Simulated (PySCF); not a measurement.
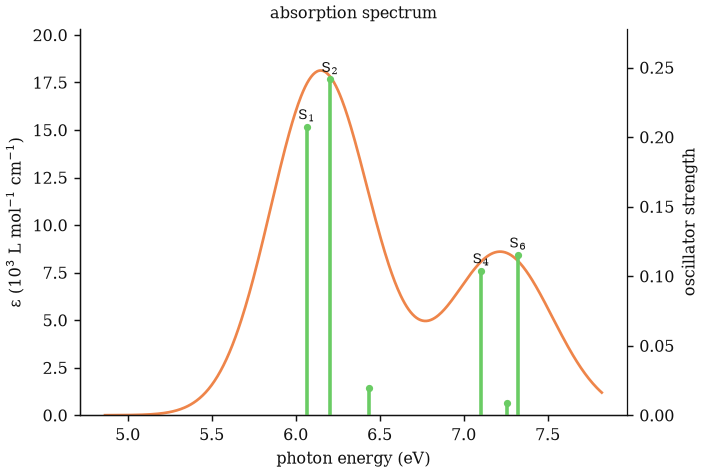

Computed absorption of GeAsH₅, SMILES [GeH3][AsH2], singlet. Vertical TDDFT excitations, B3LYP/def2-SVPD (IEF-PCM water), PySCF, at a PBE0-D3(BJ)/def2-SVP geometry (no frequency check). Only the first 6 singlet excitations are included; each is broadened by a Gaussian of 1/e half-width 0.40 eV. Sticks give oscillator strengths (right axis).

Question: Which of the computed transitions is the brightest, and what character does the calculation give it?

Answer: S2 at 6.20 eV (200 nm), f = 0.241, mainly HOMO → LUMO+1 (90 %).

Question: Where is the maximum of the broadened curve, and how high is it?

Answer: At about 6.2 eV (202 nm), with ε near 18000 L mol⁻¹ cm⁻¹.

Question: List the transitions behind the spectrum.

Answer:
| state | E (eV) | λ (nm) | f | main character |
| --- | --- | --- | --- | --- |
| S1 | 6.07 | 204 | 0.207 | HOMO → LUMO (87 %) |
| S2 | 6.20 | 200 | 0.241 | HOMO → LUMO+1 (90 %) |
| S3 | 6.43 | 193 | 0.020 | HOMO → LUMO+2 (97 %) |
| S4 | 7.10 | 175 | 0.104 | HOMO−1 → LUMO (66 %) |
| S5 | 7.26 | 171 | 0.008 | HOMO → LUMO+4 (94 %) |
| S6 | 7.32 | 169 | 0.115 | HOMO → LUMO+3 (55 %) |

Note: states above the negative HOMO energy depend on the basis; core orbitals are frozen in the response.

Run time: the TDDFT B3LYP/def2-SVPD run behind this (7 atoms in its input) needed 19 s of wall time on one thread of Intel Xeon at 2.5 GHz, with a peak memory of 0.56 GiB. The host was shared with other jobs, which can slow a run.
